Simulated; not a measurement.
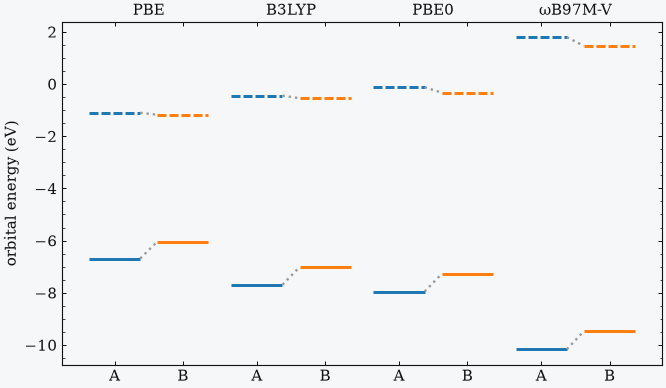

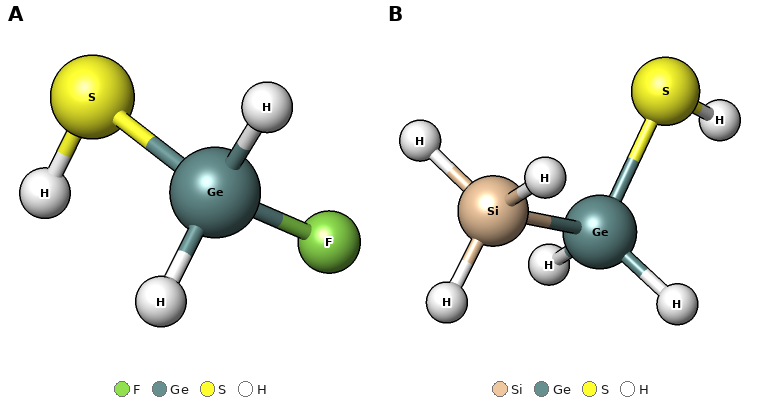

One change: A, GeH₃SF (SMILES [F][GeH2][SH]), becomes B, GeSiH₆S (SMILES [SiH3][GeH2][SH]). F on Ge is replaced by SiH₃. HOMO (solid) and LUMO (dashed) computed in def2-TZVPP at PBE0-D4/def2-TZVP geometries, both minima by their frequencies, gas phase. Empty levels above zero depend strongly on the basis.

What does the change do to HOMO and LUMO?

Answer. PBE: the HOMO rises by 0.65 eV, the LUMO falls by 0.08 eV, and the separation goes from 5.58 to 4.86 eV. B3LYP: the HOMO rises by 0.68 eV, the LUMO falls by 0.09 eV, and the separation goes from 7.24 to 6.47 eV. PBE0: the HOMO rises by 0.68 eV, the LUMO falls by 0.21 eV, and the separation goes from 7.83 to 6.94 eV. ωB97M-V: the HOMO rises by 0.70 eV, the LUMO falls by 0.33 eV, and the separation goes from 11.96 to 10.92 eV.

Do the functionals agree on the effect?

Answer. They agree on the direction for both levels; the HOMO shift lies between 0.65 and 0.70 eV and the LUMO shift between −0.33 and −0.08 eV, while the separations themselves differ by up to 6.4 eV between functionals.
